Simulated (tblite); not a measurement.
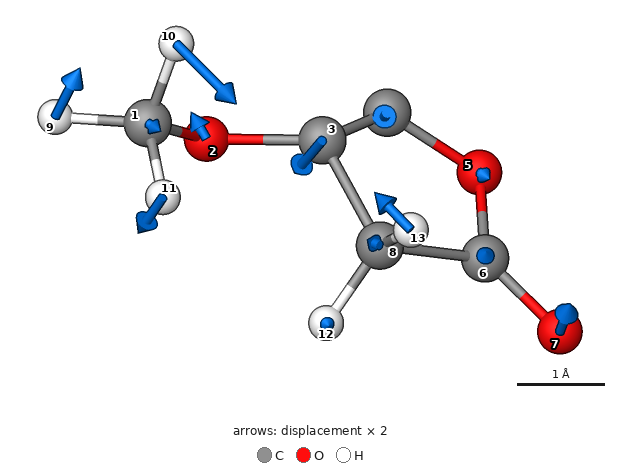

This is a relaxation of C₅H₅O₃ (multiplicity 2). The starting structure is drawn; blue arrows show the displacements, magnified 2 times. The two geometries are superimposed by the best rigid fit.

A ball-and-stick model, seen from a free direction.

Computed with tblite 0.8.0, GFN2-xTB geometry optimisation, gas phase. 

Describe the change and its energy.

Answer. An H atom moves most after the best rigid fit: 0.56 Å. By element the largest moves are H 0.56 Å, C 0.45 Å, O 0.32 Å. Near-neighbour distances that change, for instance: C–C 1.303 → 1.344 Å, C–C 1.560 → 1.522 Å, C–O 1.314 → 1.350 Å, C–O 1.387 → 1.359 Å. Among the angles between lasting bonds that change: O–C–C 117.7° → 128.3°, C–C–O 122.1° → 113.0°, C–O–C 110.8° → 117.4°. The energy falls by 0.845 eV in 84 geometry steps. Cost: 0.45 s on 1 thread of Arm Neoverse V1 (shared host).
